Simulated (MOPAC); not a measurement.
**Single-point calculation, with input and output: CH$_{8}$FPSi$_{2}$**

The run: single-point calculation of CH$_{8}$FPSi$_{2}$, SMILES FC([SiH3])[SiH2]P. Method and program: PM6-ORG, closed shell, dispersion built in (MOPAC 23.2.5).

The geometry comes from this level: GFN2-xTB.

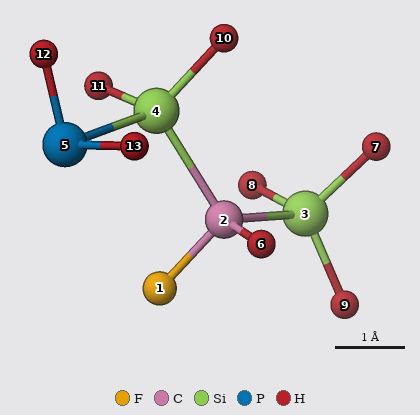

Figure 1. The structure (ball-and-stick view, seen at a tilt; atoms are numbered from 1 in the order of the input). Bond lengths as drawn: C–F 1.40 Å, C–H 1.10 Å, C–Si 1.92 Å, H–P 1.39 Å, H–Si 1.46 to 1.47 Å and P–Si 2.24 Å.

### The input (calc.mop)
```
PM6-ORG ITRY=99 RELSCF=0.01 SHIFT=5 1SCF AUX(PRECISION=9) THREADS=1
CH8FPSi2, PM6-ORG
FC([SiH3])[SiH2]P
F     -1.721270 1    -0.800020 1    -0.255100 1
C     -0.547450 1    -0.444570 1     0.423530 1
Si     0.304840 1    -2.068420 1     0.976580 1
Si     0.440950 1     0.721220 1    -0.737210 1
P     -0.886140 1     2.450100 1    -1.244410 1
H     -0.894570 1     0.109810 1     1.303390 1
H      1.471420 1    -1.685040 1     1.770660 1
H      0.693000 1    -2.808710 1    -0.220470 1
H     -0.650900 1    -2.832640 1     1.775410 1
H      1.684850 1     1.067270 1    -0.035750 1
H      0.750390 1     0.007050 1    -1.977600 1
H      0.136040 1     3.221370 1    -1.775330 1
H     -0.781150 1     3.062560 1    -0.003690 1
```

Run on 1 thread of Arm Neoverse N1, 16 GiB of memory available, shared host.

Run as:
```bash
mopac calc.mop
```

### What the program printed
```
MOPAC v23.2.5
PM6-ORG CALCULATION RESULTS

 *  PM6-ORG    - The PM6-ORG Hamiltonian to be used
 *  1SCF       - DO 1 SCF AND THEN STOP
 *  THREADS=1  - MULTI-THREADING NOT USED
 *  RELSCF     - DEFAULT SCF CRITERION MULTIPLIED BY 0.0100
 *              (DEFAULT SCF CRITERION = 0.00010)
 *  SHIFT      - A DAMPING FACTOR OF    5.00 DEFINED
 *  ITRY=      - DO A MAXIMUM OF    99 ITERATIONS FOR SCF
 *  AUX        - OUTPUT AUXILIARY INFORMATION
PM6-ORG ITRY=99 RELSCF=0.01 SHIFT=5 1SCF AUX(PRECISION=9) THREADS=1
 CH8FPSi2, PM6-ORG
 FC([SiH3])[SiH2]P
   ATOM   CHEMICAL          X               Y               Z
  NUMBER   SYMBOL      (ANGSTROMS)     (ANGSTROMS)     (ANGSTROMS)

     1       F         -1.72127000  *  -0.80002000  *  -0.25510000  *
     2       C         -0.54745000  *  -0.44457000  *   0.42353000  *
     3      Si          0.30484000  *  -2.06842000  *   0.97658000  *
     4      Si          0.44095000  *   0.72122000  *  -0.73721000  *
     5       P         -0.88614000  *   2.45010000  *  -1.24441000  *
     6       H         -0.89457000  *   0.10981000  *   1.30339000  *
     7       H          1.47142000  *  -1.68504000  *   1.77066000  *
     8       H          0.69300000  *  -2.80871000  *  -0.22047000  *
     9       H         -0.65090000  *  -2.83264000  *   1.77541000  *
    10       H          1.68485000  *   1.06727000  *  -0.03575000  *
    11       H          0.75039000  *   0.00705000  *  -1.97760000  *
    12       H          0.13604000  *   3.22137000  *  -1.77533000  *
    13       H         -0.78115000  *   3.06256000  *  -0.00369000  *

          CARTESIAN COORDINATES

    NO.       ATOM           X           Y           Z

     1         F         -1.7213     -0.8000     -0.2551
     2         C         -0.5474     -0.4446      0.4235
     3        Si          0.3048     -2.0684      0.9766
     4        Si          0.4410      0.7212     -0.7372
     5         P         -0.8861      2.4501     -1.2444
     6         H         -0.8946      0.1098      1.3034
     7         H          1.4714     -1.6850      1.7707
     8         H          0.6930     -2.8087     -0.2205
     9         H         -0.6509     -2.8326      1.7754
    10         H          1.6848      1.0673     -0.0357
    11         H          0.7504      0.0070     -1.9776
    12         H          0.1360      3.2214     -1.7753
    13         H         -0.7812      3.0626     -0.0037

          DATA ARE NOT AVAILABLE FOR ELEMENT NO. 14

          Parameters for some elements are missing

           Empirical Formula: C H8 F Si2 P  =    13 atoms

 *                                                                            *
 *     Error and normal termination messages reported in this calculation     *
 *                                                                            *
 * Parameters for some elements are missing                                   *
 * JOB ENDED NORMALLY                                                         *
 *                                                                            *

 TOTAL JOB TIME:             0.00 SECONDS

 == MOPAC DONE ==
```

### What the run reported

| quantity | value |
| --- | --- |
| outcome | refused by the program |

### What went wrong

Some settings of this run were drawn to be unusual or wrong. The program refused the input: “Parameters for some elements are missing”
